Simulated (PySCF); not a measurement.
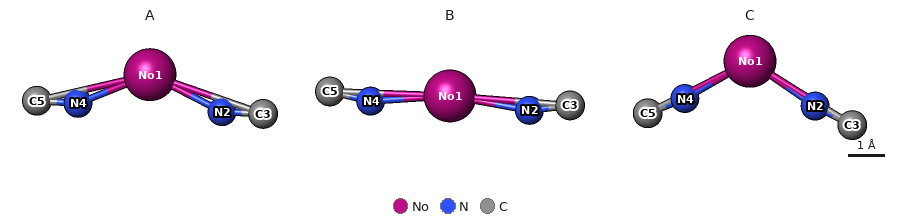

3 geometries from one relaxation of NoC2N2, in shuffled order. A ball-and-stick model, seen at a tilt.

The start is a saddle point found before, displaced along its imaginary mode.

Theory: RKS PBE0, No Stuttgart RSC 1997 with ECP60, N def2-SVP, C def2-SVP; non-relativistic Hamiltonian with scalar-relativistic core potentials; density fitting (PySCF 2.14.0). Settings: symmetry kept (C2v).

Put them in the order of the run, from the start to the converged end.

B, A, C. They are steps 0, 5, 22, at +0.392 eV, +0.109 eV relative to the last. After 22 geometry steps the energy has fallen by 0.392 eV. Largest force component: 1.9 eV/Å at the start, 0.013 eV/Å at the end. The largest move after the best rigid fit is that of No1, 0.99 Å. By element the largest moves are No 0.99 Å, C 0.79 Å, N 0.42 Å. Near-neighbour distances that change, for instance: No1–N2 2.321 → 2.226 Å, No1–C3 3.487 → 3.401 Å, N2–C3 1.200 → 1.182 Å. Bond angles that change, for instance: N2–No1–N4 166.1° → 116.3°, No1–N2–C3 163.0° → 172.4°. Cost: 2.1 min on 4 threads of Intel(R) Xeon(R) Platinum 8488C (Sapphire Rapids), with other jobs on the host, peak memory 1.5 GiB.
